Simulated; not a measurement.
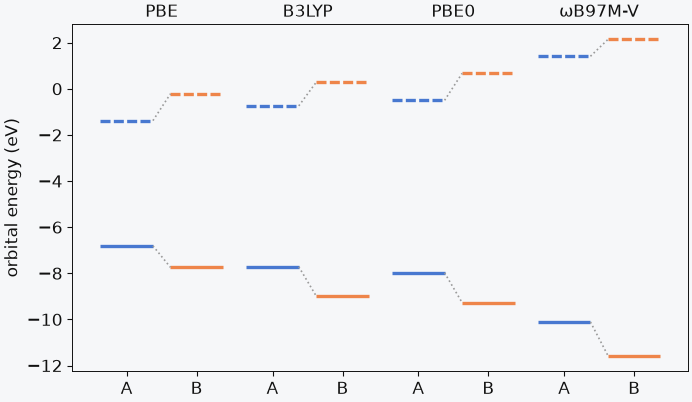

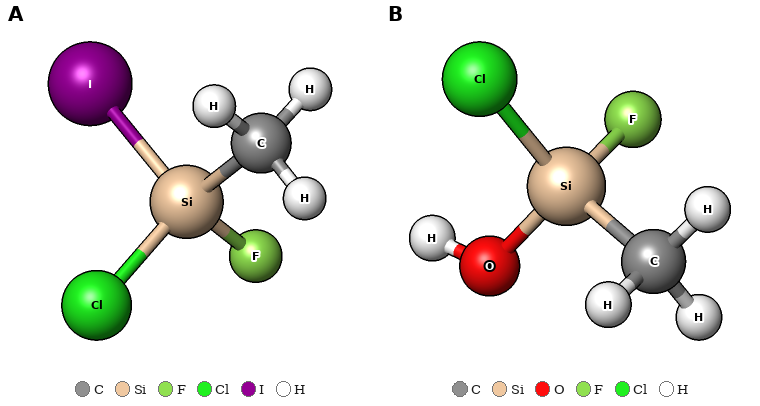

One change: A, CH₃ClFISi (SMILES C[Si@@](F)(Cl)I), becomes B, CH₄ClFOSi (SMILES C[Si@](O)(F)Cl). I on Si is replaced by OH. HOMO (solid) and LUMO (dashed) computed in def2-TZVPP at PBE0-D4/def2-TZVP geometries, both minima by their frequencies, gas phase. Empty levels above zero depend strongly on the basis.

> What does the change do to HOMO and LUMO?

PBE: the HOMO falls by 0.93 eV, the LUMO rises by 1.16 eV, and the separation goes from 5.43 to 7.52 eV. B3LYP: the HOMO falls by 1.28 eV, the LUMO rises by 1.03 eV, and the separation goes from 6.98 to 9.28 eV. PBE0: the HOMO falls by 1.29 eV, the LUMO rises by 1.17 eV, and the separation goes from 7.48 to 9.95 eV. ωB97M-V: the HOMO falls by 1.46 eV, the LUMO rises by 0.73 eV, and the separation goes from 11.52 to 13.71 eV.

> Do the functionals agree on the effect?

They agree on the direction for both levels; the HOMO shift lies between −1.46 and −0.93 eV and the LUMO shift between 0.73 and 1.17 eV, while the separations themselves differ by up to 6.2 eV between functionals.

Caveats: core potentials past krypton; spin-orbit coupling is left out, and with I it can shift these values.
